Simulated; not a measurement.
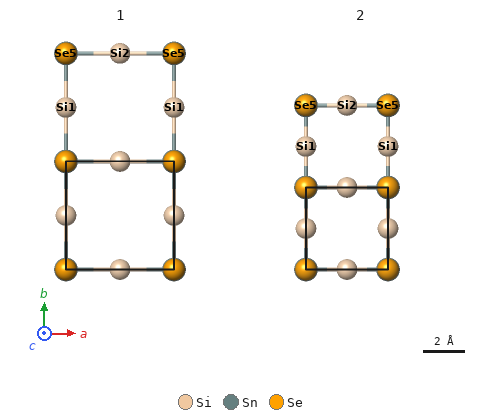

Two geometries of solid Si2SnSe2 (a generated structure, set up in P4/mmm) (coarse preliminary run), drawn at one scale. One is the start of a relaxation, the other its converged end. The picture is a ball-and-stick view of the cell of the calculation, repeated 1 × 2 × 1 with one cell outlined, seen along the c axis.

Computed with DFT PBE, scalar-relativistic, plane waves, PAW. (plane-wave cutoff 420 eV; k-point mesh 4 × 4 × 4; occupations gaussian; smearing width 0.1 eV; no spin polarisation; cell and atoms relaxed; force threshold 0.04 eV/Å; at most 70 steps)

Q: Which of the two is the end point?

A: Structure 1 is the relaxed one. Over 10 accepted moves (13 points after the start) the energy falls by 24.646 eV per cell of the calculation. The largest force component goes from 28 to 0.00095 eV/Å. Pressure: 99.15 GPa at the start and 0.08 GPa at the end. The line search rejected the trial step at point 8 of the run. At 2 points the geometry stayed and the basis and grid were re-selected for the new cell (energy shift of 0.325 eV per cell of the calculation at most each time). The largest moves relative to the cell, 0.73 Å, are those of Se atoms. Si and Sn stay in place. The volume changes by +83.8 %, with a = b 4.032 → 5.310 Å (+31.7 %), c 7.413 → 7.856 Å (+6.0 %). Among the contacts that change: Se–Se 3.642 → 2.393 Å, Se–Si 2.760 → 3.809 Å, Si–Si 2.851 → 3.755 Å, Se–Sn 1.886 → 2.731 Å. New bonds form: Se–Se (3.64 → 2.39 Å). The space group stays P4/mmm (No. 123).

Limits of the set-up: the k-point mesh is coarse for a cell with partly filled bands.

Cost: the PBE cell relaxation behind this (5 atoms in its input) took 66 s (wall time) on one thread of Intel Xeon Platinum 8488C (Sapphire Rapids), with a peak memory of 0.57 GiB. Command: `dft run input.yaml --threads 1 --pin off --max-ram 2560MiB --backend cpu --events-out ev --progress --plain --runs-dir out`. The host was shared, so the time is rough. The program was a development build.
